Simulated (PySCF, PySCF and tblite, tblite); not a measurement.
# 3-pentanone (C5H10O): conformers and averaged spectra, part 4 of 4

PySCF and tblite. Atoms count from 0.

## 16. Excited states, conformer 1: PBE0/def2-SVPD in water

What the job is given:

```
{"job": {"xc": "PBE0", "basis": "def2-SVPD", "nstates": 6, "ntriplets": 0, "solvent": "water", "kind": "uv"}, "charge": 0, "multiplicity": 1}
C     -2.514735     0.357523    -0.305633
C     -1.237385    -0.438344    -0.538476
C     -0.005261     0.288007    -0.031743
O     -0.024889     1.433847     0.334434
C      1.253730    -0.559009    -0.027577
C      2.503146     0.263162     0.259124
H     -2.437809     1.332417    -0.779772
H     -2.672428     0.513066     0.758643
H     -3.373577    -0.168356    -0.715200
H     -1.295217    -1.415877    -0.055008
H     -1.095497    -0.613190    -1.608641
H      1.337976    -1.071686    -0.988173
H      1.127071    -1.327104     0.740504
H      2.648363     1.010312    -0.517022
H      2.398121     0.781304     1.208678
H      3.381317    -0.376373     0.300255
```

Log:

```text
coarse grid: 12720 points
cycle   1  E = -271.1225547986  dE =  5.319e-01  |g| = 7.441e-01  |ddm| = 5.361e+00
cycle   2  E = -270.8804939357  dE =  2.421e-01  |g| = 1.350e+00  |ddm| = 2.419e+00
cycle   3  E = -271.2345754374  dE = -3.541e-01  |g| = 1.464e-01  |ddm| = 1.860e+00
cycle   4  E = -271.2395279039  dE = -4.952e-03  |g| = 3.615e-02  |ddm| = 2.296e-01
cycle   5  E = -271.2398310219  dE = -3.031e-04  |g| = 5.484e-03  |ddm| = 6.802e-02
cycle   6  E = -271.2398374321  dE = -6.410e-06  |g| = 1.943e-03  |ddm| = 1.327e-02
final grid: 120968 points
cycle   7  E = -271.2866292227  dE = -2.383e-05  |g| = 1.264e-02  |ddm| = 1.295e-01
cycle   8  E = -271.2865716043  dE =  5.762e-05  |g| = 2.146e-02  |ddm| = 4.341e-02
cycle   9  E = -271.2866620054  dE = -9.040e-05  |g| = 2.370e-03  |ddm| = 2.690e-02
cycle  10  E = -271.2866632344  dE = -1.229e-06  |g| = 9.089e-05  |ddm| = 2.780e-03
cycle  11  E = -271.2866632362  dE = -1.816e-09  |g| = 4.789e-05  |ddm| = 3.397e-04
cycle  12  E = -271.2866632368  dE = -5.731e-10  |g| = 1.085e-05  |ddm| = 1.053e-04
converged SCF energy = -271.2866632368

Static polarisability (au): isotropic 84.669, principal 72.805 90.026 91.176

Singlet excitations
state   eV       nm        f      main configurations
  1   4.6905    264.3   0.00002   H->L 0.98
  2   6.8718    180.4   0.01422   H->L+1 0.98
  3   7.7618    159.7   0.00049   H->L+3 0.95
  4   7.8038    158.9   0.00408   H->L+2 0.94
  5   7.8936    157.1   0.00157   H-3->L 0.83, H-2->L 0.10
  6   7.9723    155.5   0.06801   H-1->L 0.95
```

Run time: 27 s. Hardware: 1 thread of Intel Xeon Platinum 8488C, shared host; peak memory 0.97 GiB.

In short: HOMO -7.33 eV, LUMO -0.34 eV; dipole 4.02 D; S1 4.69 eV.

## 17. Excited states, conformer 2: PBE0/def2-SVPD in water

What the job is given:

```
{"job": {"xc": "PBE0", "basis": "def2-SVPD", "nstates": 6, "ntriplets": 0, "solvent": "water", "kind": "uv"}, "charge": 0, "multiplicity": 1}
C     -2.120952    -0.021585    -0.524924
C     -1.232131    -0.916322     0.342605
C      0.219421    -0.710723    -0.046441
O      0.757597    -1.376200    -0.893246
C      0.918380     0.405649     0.699321
C      2.261816     0.769394     0.082177
H     -1.960899    -0.242593    -1.577467
H     -1.898470     1.029463    -0.354195
H     -3.168277    -0.194032    -0.289411
H     -1.381527    -0.677552     1.396180
H     -1.497420    -1.959731     0.166407
H      1.056437     0.063520     1.729430
H      0.257434     1.274233     0.733458
H      2.897930    -0.110223     0.030556
H      2.121833     1.142513    -0.929358
H      2.761230     1.533131     0.673173
```

Log:

```text
coarse grid: 12720 points
cycle   1  E = -271.1231485438  dE =  5.290e-01  |g| = 7.410e-01  |ddm| = 5.100e+00
cycle   2  E = -270.8817220990  dE =  2.414e-01  |g| = 1.349e+00  |ddm| = 2.104e+00
cycle   3  E = -271.2332290300  dE = -3.515e-01  |g| = 1.480e-01  |ddm| = 1.487e+00
cycle   4  E = -271.2383029221  dE = -5.074e-03  |g| = 3.750e-02  |ddm| = 2.182e-01
cycle   5  E = -271.2386315747  dE = -3.287e-04  |g| = 5.749e-03  |ddm| = 5.700e-02
cycle   6  E = -271.2386386049  dE = -7.030e-06  |g| = 2.126e-03  |ddm| = 1.292e-02
final grid: 120968 points
cycle   7  E = -271.2848678621  dE = -3.295e-05  |g| = 1.270e-02  |ddm| = 1.594e-01
cycle   8  E = -271.2848076038  dE =  6.026e-05  |g| = 2.171e-02  |ddm| = 3.730e-02
cycle   9  E = -271.2849014676  dE = -9.386e-05  |g| = 2.409e-03  |ddm| = 2.215e-02
cycle  10  E = -271.2849027198  dE = -1.252e-06  |g| = 1.342e-04  |ddm| = 2.729e-03
cycle  11  E = -271.2849027240  dE = -4.255e-09  |g| = 5.070e-05  |ddm| = 4.392e-04
cycle  12  E = -271.2849027247  dE = -6.249e-10  |g| = 1.514e-05  |ddm| = 1.268e-04
converged SCF energy = -271.2849027247

Static polarisability (au): isotropic 84.943, principal 75.641 87.897 91.290

Singlet excitations
state   eV       nm        f      main configurations
  1   4.5928    270.0   0.00054   H->L 0.98
  2   6.9641    178.0   0.02121   H->L+1 0.97
  3   7.6191    162.7   0.00350   H-1->L 0.77, H-2->L 0.15
  4   7.7031    161.0   0.01367   H->L+2 0.89
  5   7.8733    157.5   0.00676   H->L+3 0.95
  6   7.9439    156.1   0.02671   H->L+4 0.91
```

It took 23 s on 1 thread of Intel Xeon Platinum 8488C, shared host; peak memory 0.98 GiB.

Key values: HOMO -7.29 eV, LUMO -0.44 eV; dipole 4.12 D; S1 4.59 eV.

## 18. Excited states, conformer 3: PBE0/def2-SVPD in water

What the job is given:

```
{"job": {"xc": "PBE0", "basis": "def2-SVPD", "nstates": 6, "ntriplets": 0, "solvent": "water", "kind": "uv"}, "charge": 0, "multiplicity": 1}
C     -2.124236    -0.335145    -0.525558
C     -1.018178     0.705192    -0.330334
C     -0.132620     0.282953     0.822769
O     -0.312627     0.669428     1.949503
C      0.995610    -0.658934     0.459426
C      2.207445     0.156664     0.001247
H     -2.712360    -0.431389     0.383875
H     -1.704650    -1.308631    -0.769806
H     -2.783524    -0.031167    -1.334978
H     -0.430701     0.793605    -1.244710
H     -1.470711     1.669612    -0.094872
H      0.682729    -1.332967    -0.338473
H      1.268313    -1.241670     1.340462
H      2.522752     0.834451     0.790733
H      3.034984    -0.506902    -0.237519
H      1.970177     0.743845    -0.883176
```

Log:

```text
coarse grid: 12720 points
cycle   1  E = -271.1236834286  dE =  5.229e-01  |g| = 7.365e-01  |ddm| = 5.055e+00
cycle   2  E = -270.8850724741  dE =  2.386e-01  |g| = 1.343e+00  |ddm| = 2.006e+00
cycle   3  E = -271.2314073106  dE = -3.463e-01  |g| = 1.494e-01  |ddm| = 1.339e+00
cycle   4  E = -271.2366021364  dE = -5.195e-03  |g| = 3.821e-02  |ddm| = 2.137e-01
cycle   5  E = -271.2369454655  dE = -3.433e-04  |g| = 5.697e-03  |ddm| = 5.436e-02
cycle   6  E = -271.2369522235  dE = -6.758e-06  |g| = 2.238e-03  |ddm| = 1.155e-02
final grid: 120968 points
cycle   7  E = -271.2831095398  dE = -2.198e-05  |g| = 1.343e-02  |ddm| = 1.193e-01
cycle   8  E = -271.2830371649  dE =  7.237e-05  |g| = 2.345e-02  |ddm| = 3.704e-02
cycle   9  E = -271.2831469960  dE = -1.098e-04  |g| = 2.428e-03  |ddm| = 2.241e-02
cycle  10  E = -271.2831482718  dE = -1.276e-06  |g| = 1.357e-04  |ddm| = 2.803e-03
cycle  11  E = -271.2831482763  dE = -4.474e-09  |g| = 4.198e-05  |ddm| = 4.025e-04
cycle  12  E = -271.2831482767  dE = -4.054e-10  |g| = 1.547e-05  |ddm| = 1.048e-04
converged SCF energy = -271.2831482767

Static polarisability (au): isotropic 85.300, principal 77.050 89.366 89.483

Singlet excitations
state   eV       nm        f      main configurations
  1   4.4914    276.0   0.00030   H->L 0.98
  2   6.9783    177.7   0.02658   H->L+1 0.96
  3   7.5604    164.0   0.00003   H-1->L 0.91
  4   7.6885    161.3   0.00442   H->L+2 0.97
  5   7.7643    159.7   0.00013   H-2->L 0.97
  6   7.8504    157.9   0.02115   H->L+3 0.95
```

Wall time 23 s (1 thread of Intel Xeon Platinum 8488C, shared host); peak memory 0.95 GiB.

Key values: HOMO -7.26 eV, LUMO -0.53 eV; dipole 4.23 D; S1 4.49 eV.

## 19. Excited states, conformer 4: PBE0/def2-SVPD in water

What the job is given:

```
{"job": {"xc": "PBE0", "basis": "def2-SVPD", "nstates": 6, "ntriplets": 0, "solvent": "water", "kind": "uv"}, "charge": 0, "multiplicity": 1}
C     -1.758688    -0.528067     0.492925
C     -1.154709     0.635458    -0.290953
C      0.146481     1.145592     0.293179
O      0.295390     2.307223     0.580918
C      1.252570     0.131037     0.497221
C      1.607619    -0.639362    -0.772994
H     -1.894174    -0.252207     1.536324
H     -1.128193    -1.411932     0.445339
H     -2.731817    -0.783071     0.079247
H     -0.966410     0.327635    -1.321973
H     -1.857381     1.470770    -0.311634
H      0.936593    -0.566409     1.276224
H      2.130505     0.668199     0.861373
H      0.784018    -1.267027    -1.102588
H      1.863134     0.049873    -1.574701
H      2.467464    -1.278768    -0.586760
```

Log:

```text
coarse grid: 12720 points
cycle   1  E = -271.1220361922  dE =  5.269e-01  |g| = 7.411e-01  |ddm| = 5.135e+00
cycle   2  E = -270.8814603800  dE =  2.406e-01  |g| = 1.349e+00  |ddm| = 2.201e+00
cycle   3  E = -271.2314372163  dE = -3.500e-01  |g| = 1.505e-01  |ddm| = 1.460e+00
cycle   4  E = -271.2366734981  dE = -5.236e-03  |g| = 3.956e-02  |ddm| = 2.174e-01
cycle   5  E = -271.2370424799  dE = -3.690e-04  |g| = 5.719e-03  |ddm| = 6.000e-02
cycle   6  E = -271.2370493018  dE = -6.822e-06  |g| = 2.198e-03  |ddm| = 1.233e-02
final grid: 120968 points
cycle   7  E = -271.2834829172  dE = -5.218e-05  |g| = 1.299e-02  |ddm| = 1.683e-01
cycle   8  E = -271.2834177373  dE =  6.518e-05  |g| = 2.238e-02  |ddm| = 3.802e-02
cycle   9  E = -271.2835181430  dE = -1.004e-04  |g| = 2.446e-03  |ddm| = 2.317e-02
cycle  10  E = -271.2835194089  dE = -1.266e-06  |g| = 2.423e-04  |ddm| = 2.872e-03
cycle  11  E = -271.2835194233  dE = -1.446e-08  |g| = 5.615e-05  |ddm| = 7.542e-04
cycle  12  E = -271.2835194241  dE = -7.719e-10  |g| = 1.386e-05  |ddm| = 2.196e-04
converged SCF energy = -271.2835194241

Static polarisability (au): isotropic 85.119, principal 75.893 86.529 92.935

Singlet excitations
state   eV       nm        f      main configurations
  1   4.4974    275.7   0.00025   H->L 0.98
  2   6.9900    177.4   0.02566   H->L+1 0.92
  3   7.5868    163.4   0.00054   H-1->L 0.89
  4   7.6418    162.2   0.02631   H->L+2 0.91
  5   7.8138    158.7   0.00073   H->L+3 0.92
  6   7.8161    158.6   0.00901   H-2->L 0.96
```

Wall time 22 s (1 thread of Intel Xeon Platinum 8488C, shared host); peak memory 1 GiB.

Key values: HOMO -7.25 eV, LUMO -0.49 eV; dipole 4.34 D; S1 4.50 eV.

## 20. Averages: properties at B97-2/pcSseg-1 in water

What the job is given:

```
{"job": {"study": "conf", "smiles": "CCC(=O)CC", "search": {"seed": 8370, "n_embed": 90, "ff_keep": 18, "window": 3.0, "nmax": 5, "temps": [250, 273.15, 298.15, 323.15, 373.15], "t_ref": 298.15, "order": 0.001}, "level": {"nmr": {"xc": "B97-2", "basis": "pcSseg-1", "solvent": "water"}, "sp": {"xc": "PBE0", "basis": "def2-SVP", "solvent": "water"}, "j": {"xc": "B3LYP", "basis": {"default": "6-31G*", "H": "pcJ-1"}, "nuclei": ["H", "F", "P", "Si", "B"]}, "uv": {"xc": "PBE0", "basis": "def2-SVPD", "nstates": 6, "ntriplets": 0, "solvent": "water"}}, "kind": "conf"}, "charge": 0, "multiplicity": 1}
C     -2.514735     0.357523    -0.305633
C     -1.237385    -0.438344    -0.538476
C     -0.005261     0.288007    -0.031743
O     -0.024889     1.433847     0.334434
C      1.253730    -0.559009    -0.027577
C      2.503146     0.263162     0.259124
H     -2.437809     1.332417    -0.779772
H     -2.672428     0.513066     0.758643
H     -3.373577    -0.168356    -0.715200
H     -1.295217    -1.415877    -0.055008
H     -1.095497    -0.613190    -1.608641
H      1.337976    -1.071686    -0.988173
H      1.127071    -1.327104     0.740504
H      2.648363     1.010312    -0.517022
H      2.398121     0.781304     1.208678
H      3.381317    -0.376373     0.300255
```

Log:

```text
conformer  sym    E(xTB)   E(DFT)   G(298.15 K)  weight  dipole/D
    1     C2      0.000    0.000    0.000   0.9168    3.541
    2     C1      0.178    1.382    1.447   0.0798    3.608
    3     C2      0.558    3.107    3.896   0.0013    3.684
    4     C2      0.734    2.634    3.593   0.0021    3.843

mean shielding (ppm) by class
class atoms           250 K   273.15 K   298.15 K   323.15 K   373.15 K
  0 C  0,5          176.442      176.4     176.35    176.298     176.19
  1 C  1,4          146.932    146.931    146.929    146.928    146.926
  2 C  2            -32.933    -32.973     -33.02    -33.069     -33.17
  3 O  3            -242.43   -242.528   -242.648   -242.781   -243.077
  4 H  6,7,8         30.766     30.765     30.763      30.76     30.756
  5 H  9,10,11        29.14     29.142     29.143     29.145     29.149
```

It took 4.4 min on 1 thread of Intel Xeon Platinum 8488C, shared host. This counts the runs that the step sums up.

The search (ETKDG and KDG, MMFF94s, GFN2-xTB) embedded 90 structures, kept 4 distinct ones after the force field and 4 after xTB; 4 were carried on (window 3.0 kcal/mol at the search's own energies). Energies: PBE0/def2-SVP in water with D3(BJ).

Conformer by conformer (298 K):

| no. | group | mirror pair | ΔE xTB | ΔE DFT | ΔG | weight (%) | μ (D) | C0–C1–C2–O3 (°) | O3–C2–C4–C5 (°) | A, B, C (GHz) |
| --- | --- | --- | --- | --- | --- | --- | --- | --- | --- | --- |
| 1 | C2 | yes | 0.00 | 0.00 | 0.00 | 91.7 | 3.54 | -10 | -10 | 8.84, 1.99, 1.70 |
| 2 | C1 | yes | 0.18 | 1.38 | 1.45 | 8.0 | 3.61 | -90 | 11 | 6.20, 2.22, 1.91 |
| 3 | C2 | yes | 0.56 | 3.11 | 3.90 | 0.1 | 3.68 | -94 | -94 | 5.25, 2.42, 1.98 |
| 4 | C2 | yes | 0.73 | 2.63 | 3.59 | 0.2 | 3.84 | -125 | -125 | 3.90, 3.13, 2.05 |

Energies in kcal/mol. ΔG holds xTB vibrations and rotation, symmetry numbers and mirror pairs.

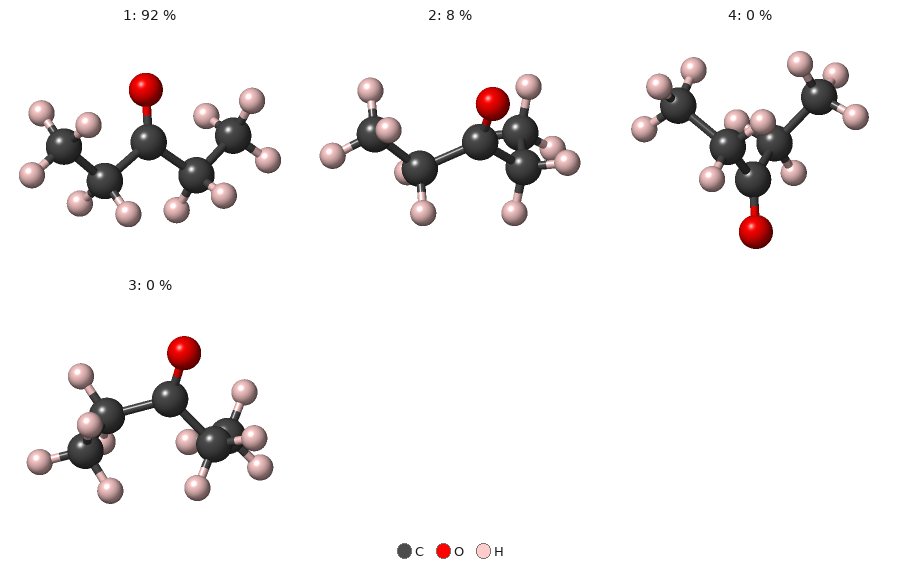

The conformers with their weights.

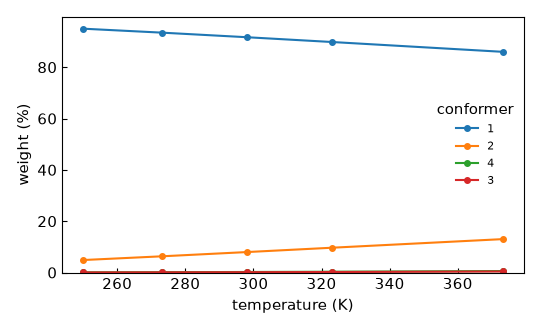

Weights against temperature.

Other ways of weighting, at the same temperature:

| scheme | 1 | 2 | 4 | 3 | mean μ (D) |
| --- | --- | --- | --- | --- | --- |
| DFT free energy | 92 | 8 | 0 | 0 | 3.55 |
| DFT energy, symmetry counted | 83 | 16 | 1 | 0 | 3.56 |
| DFT energy alone | 90 | 9 | 1 | 0 | 3.55 |
| xTB energy, symmetry counted | 32 | 47 | 9 | 12 | 3.62 |
| xTB free energy | 55 | 36 | 3 | 6 | 3.58 |
| lowest conformer only | 100 | 0 | 0 | 0 | 3.54 |
| equal weights | 25 | 25 | 25 | 25 | 3.67 |
| conformers found from three starts alone | 92 | 8 | 0 | 0 | 3.55 |

Shifts against references run at the same level (¹³C TMS 187.1, ¹H TMS 31.80 ppm of shielding), by class of atoms, at 298 K:

| atoms | environment | no. 1 | no. 2 | no. 4 | average |
| --- | --- | --- | --- | --- | --- |
| C2 | ketone carbonyl carbon | 219.9 | 222.5 | 223.1 | 220.1 |
| C1, C4 | sp3 CH2 α to a carbonyl | 40.2 | 40.3 | 40.0 | 40.2 |
| C0, C5 | methyl carbon | 10.5 | 13.2 | 13.7 | 10.8 |
| H9, H10, H11, H12 | hydrogen on an sp3 CH2 α to a carbonyl | 2.66 | 2.58 | 2.43 | 2.65 |
| H6, H7, H8 and 3 more | hydrogen on a methyl carbon | 1.03 | 1.13 | 1.32 | 1.03 |
| O3 | ketone oxygen | -242.1 (σ) | -247.2 (σ) | -278.0 (σ) | -242.6 (σ) |

Couplings (Hz, B3LYP/6-31G*+pcJ-1; one pair named for each class), from conformers that hold 100 % of the weight:

| pair | bonds | no. 1 | no. 2 | no. 4 | average |
| --- | --- | --- | --- | --- | --- |
| H9–H10 | 2 | -19.2 | -15.0 | -14.7 | -18.8 |
| H6–H7 | 2 | -13.8 | -13.9 | -14.0 | -13.9 |
| H6–H9 | 3 | 7.2 | 7.6 | 8.2 | 7.2 |
| H9–H12 | 4 | 1.9 | -0.4 | -0.8 | 1.7 |

Effective distances for nuclear Overhauser effects, ⟨r⁻⁶⟩^(−1/6) over all pairs of two classes (Å): H6···H9 2.91.

Lowest and brightest singlet by conformer (PBE0/def2-SVPD in water): no. 1 4.69 and 7.97 eV; no. 2 4.59 and 7.94 eV; no. 4 4.50 and 7.64 eV; no. 3 4.49 and 6.98 eV.

## 21. Summary of results

This closing draws on all 4 parts.

| quantity | value |
| --- | --- |
| conformers | 4; the first in weight is no. 1 (C2), 92 % at 298 K |
| root-mean-square dipole | 3.55 D |
| averaged ¹³C shifts (B97-2/pcSseg-1 in water) | 220.1, 40.2, 10.8 ppm |
| averaged ¹H shifts (B97-2/pcSseg-1 in water) | 2.65, 1.03 ppm |

At 298 K conformer 1 holds 92 % of the ensemble (95 % at 250 K, 86 % at 373 K). Among conformers over 5 %, C0, C5 differ by 2.7 ppm, while the average moves by 0.3 ppm from 250 to 373 K.
